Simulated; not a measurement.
# Calculations on AlNH₃F

## 1. Relaxation

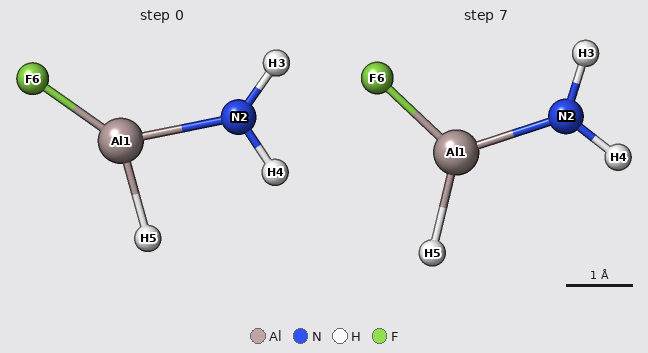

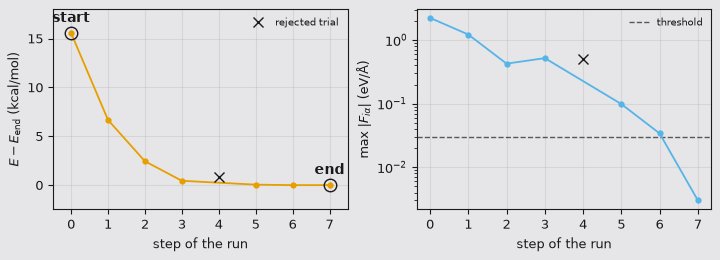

First and last geometry of a relaxation of AlNH3F, with the history of the run. The picture is a ball-and-stick view, seen face on.

The run was meant to prepare an end point of a later path (reaction) calculation, from a guessed geometry; whether the relaxed structure still is that end point isn't judged here.

The calculation used an electronic-structure code, RKS PBE0-D4/6-31G*. Settings: no spin polarisation; force threshold 0.03 eV/Å; at most 50 steps.

What do the curves and the structures tell?

It converged. The atom that moves furthest after the best rigid fit is H5 (0.64 Å). By element the largest moves are H 0.64 Å, F 0.32 Å, Al 0.25 Å, N 0.05 Å. Among the contacts that change: Al1–N2 1.837 → 1.768 Å, Al1–H5 1.547 → 1.579 Å, Al1–F6 1.646 → 1.655 Å. Among the angles between lasting bonds that change: N2–Al1–H5 86.2° → 121.8°, H5–Al1–F6 140.5° → 119.8°, N2–Al1–F6 133.4° → 118.4°. The energy falls by 15.6 kcal/mol in 6 accepted moves (7 points after the start). The largest force component goes from 2.2 to 0.003 eV/Å. The line search rejected the trial step at point 4 of the run, counted from 0. Cost: 14 s on 1 thread of Arm Neoverse V1, with other jobs on the host, peak memory 0.12 GiB.

```csv
step,"E − E(0), kcal/mol","largest force component, eV/Å",note
0,0.00,2.2423,
1,-8.90,1.2265,
2,-13.12,0.4268,
3,-15.12,0.5215,
4,-14.72,0.5139,rejected
5,-15.51,0.0988,
6,-15.56,0.0341,
7,-15.56,0.0030,
```

## 2. Relaxation

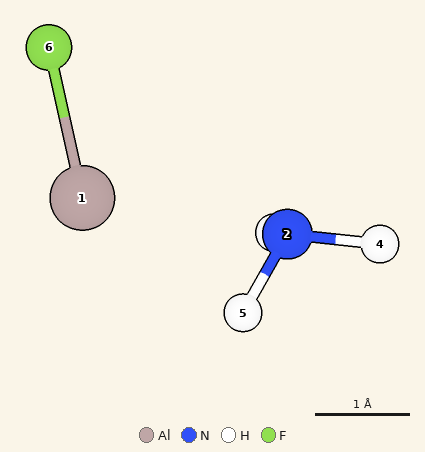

AlNH3F, before the relaxation. The picture is a ball-and-stick view, seen from a free direction.

The run was meant to prepare an end point of a later path (reaction) calculation, from a guessed geometry; whether the relaxed structure still is that end point isn't judged here.

These are results of RKS PBE0-D4/6-31G* in the program, not measurements.

Input file:
```yaml
crystal:
  periodic: [false, false, false]
  atoms:
    - { symbol: Al, position_ang: [-0.167087, -0.123883, -1.064768] }
    - { symbol: "N", position_ang: [1.330624, 0.023868, 1.650746] }
    - { symbol: H, position_ang: [1.238027, 0.755787, 2.347062] }
    - { symbol: H, position_ang: [1.953767, -0.688717, 2.014154] }
    - { symbol: H, position_ang: [1.786714, 0.438756, 0.818806] }
    - { symbol: F, position_ang: [-1.719445, -0.405811, -0.524601] }
basis:
  gaussian: { orbitals: "6-31G*" }
hamiltonian:
  xc: pbe0
  dispersion: d4
relax:
  f_tol: 0.03
  max_steps: 50
```

Command:
```bash
dft run input.yaml --threads 1 --pin off --max-ram 2048MiB --backend cpu --events-out ev --progress --plain --runs-dir out
```

**Predict the outcome.**

The largest moves after the best rigid fit, 0.97 Å, are those of H3 and F6. By element the largest moves are H 0.97 Å, F 0.97 Å, Al 0.57 Å, N 0.46 Å. Some distances before and after: Al1–N2 3.105 → 2.287 Å, Al1–F6 1.668 → 1.695 Å, N2–H5 1.036 → 1.018 Å, N2–H3 1.014 → 1.019 Å. New bonds form, among them: Al1–N2 (3.10 → 2.29 Å). After 15 accepted moves (16 points after the start) the energy has fallen by 44.3 kJ/mol. Largest force component: 1.1 eV/Å at the start, 0.012 eV/Å at the end. The line search rejected the trial step at point 8 of the run, counted from 0. The forces were under the threshold at step 10 (counted from 0), but the run went on from there.

Final geometry:

```xyz
6

Al    0.1470   -0.4572   -0.7265
N     1.2736    0.0562    1.1958
H     0.5261    0.4319    1.7774
H     1.6714   -0.7514    1.6722
H     2.0091    0.7559    1.1175
F    -1.2046   -0.0353    0.2051
```

The end point in the same view:

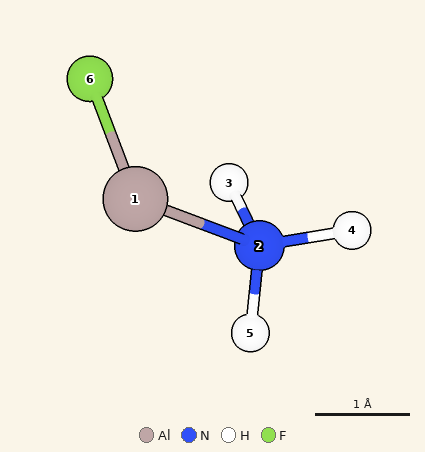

Limits of the set-up: the start holds two separate molecules, 2.8 Å apart at their closest, whose relative position is a soft coordinate.

## 3. Path

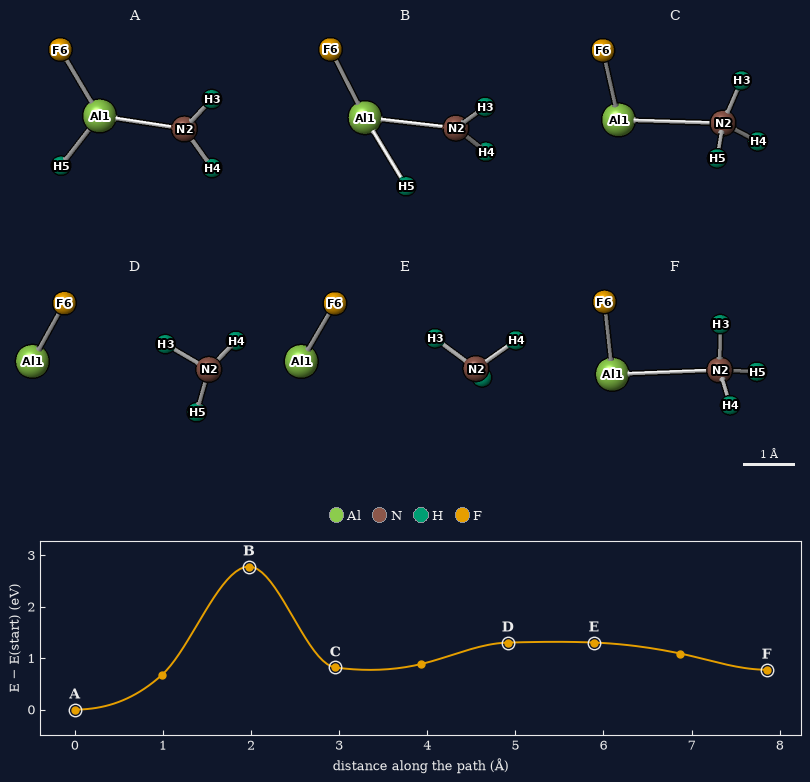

NEB run on AlNH₃F. Images are numbered from 0 (start) to 8 (end). Frames A to F are images 0, 2, 3, 5, 6, 8. The picture is a ball-and-stick view, seen at a tilt.

Method: RKS PBE0-D4/6-31G*. Run with 7 movable images; climbing image; force threshold 0.03 eV/Å; iteration limit 60; starting path through a guess of the saddle point.

Read off the barrier and say what moves.

Answer. The path has more than one stage, and so few images may leave a stage unresolved. Breaking: Al1–H5 (1.58 → 1.72 at the top → 2.89 Å). Forming: N2–H5 (2.93 → 1.53 at the top → 1.02 Å). The highest point, image 2, lies 2.78 eV above the start and 2.01 eV above the end; the end is at +0.78 eV relative to the start. The band converged in 22 iterations. The largest component of the band force went from 13 to 0.019 eV/Å. The climbing image converged on the top of the path. Its vibrational analysis gives one imaginary mode (1374i cm⁻¹), as a transition state must have.

Cost: 3.6 min on 1 thread of Arm Neoverse V1, on a shared host, peak memory 0.1 GiB.
